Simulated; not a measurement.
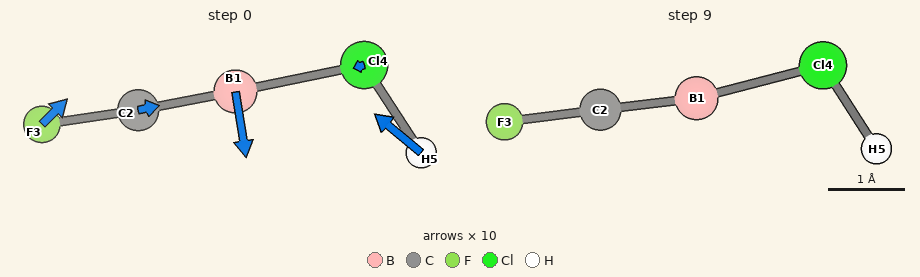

The structure of CHBClF before (left) and after (right) a relaxation, at one scale. The blue arrows give the displacements, magnified 10 times.

Style: ball-and-stick. Shown face on.



Level of theory: RKS PBE0-D4/def2-TZVP. (force threshold 0.005 eV/Å; at most 200 steps)

Summarise the run.

Answer. The atom that moves furthest after the best rigid fit is B1 (0.091 Å). By element the largest moves are B 0.091 Å, H 0.083 Å, F 0.049 Å, C 0.031 Å, Cl 0.017 Å. Near-neighbour distances that change, for instance: Cl4–H5 1.399 → 1.324 Å, B1–C2 1.319 → 1.289 Å, B1–Cl4 1.747 → 1.737 Å, C2–F3 1.295 → 1.286 Å. Among the angles between lasting bonds that change: C2–B1–Cl4 178.6° → 172.2°, B1–Cl4–H5 111.6° → 108.3°, B1–C2–F3 177.5° → 179.6°. The energy falls by 8.21 kJ/mol in 9 geometry steps. Largest force component: 1.3 eV/Å at the start, 0.0021 eV/Å at the end. Cost: 17 s on 2 threads of Intel Xeon Platinum 8488C, with other jobs on the host.
